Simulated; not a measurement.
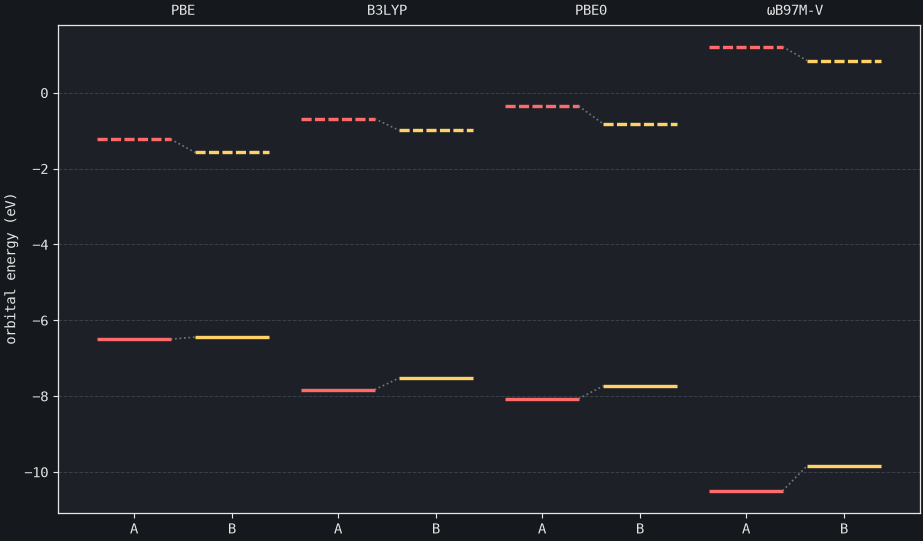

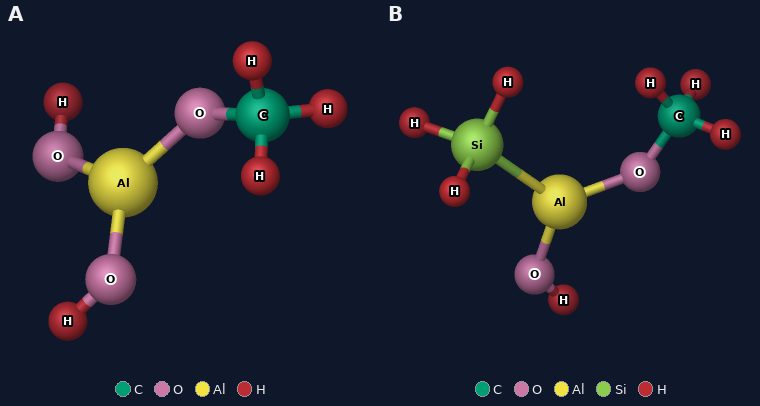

One change: A, CH₅AlO₃ (SMILES C[O][Al]([OH])[OH]), becomes B, CH₇AlO₂Si (SMILES C[O][Al]([OH])[SiH3]). OH on Al is replaced by SiH₃. HOMO (solid) and LUMO (dashed) computed in def2-TZVPP at PBE0-D4/def2-TZVP geometries, both minima by their frequencies, gas phase. Empty levels above zero depend strongly on the basis.

### What does the change do to HOMO and LUMO?

PBE: the HOMO rises by 0.05 eV, the LUMO falls by 0.35 eV, and the separation goes from 5.27 to 4.87 eV. B3LYP: the HOMO rises by 0.31 eV, the LUMO falls by 0.31 eV, and the separation goes from 7.15 to 6.53 eV. PBE0: the HOMO rises by 0.33 eV, the LUMO falls by 0.47 eV, and the separation goes from 7.72 to 6.91 eV. ωB97M-V: the HOMO rises by 0.66 eV, the LUMO falls by 0.37 eV, and the separation goes from 11.71 to 10.69 eV.

### Do the functionals agree on the effect?

They agree on the direction for both levels; the HOMO shift lies between 0.05 and 0.66 eV and the LUMO shift between −0.47 and −0.31 eV, while the separations themselves differ by up to 6.4 eV between functionals.

Known limits of this run: one conformer of each flexible molecule.
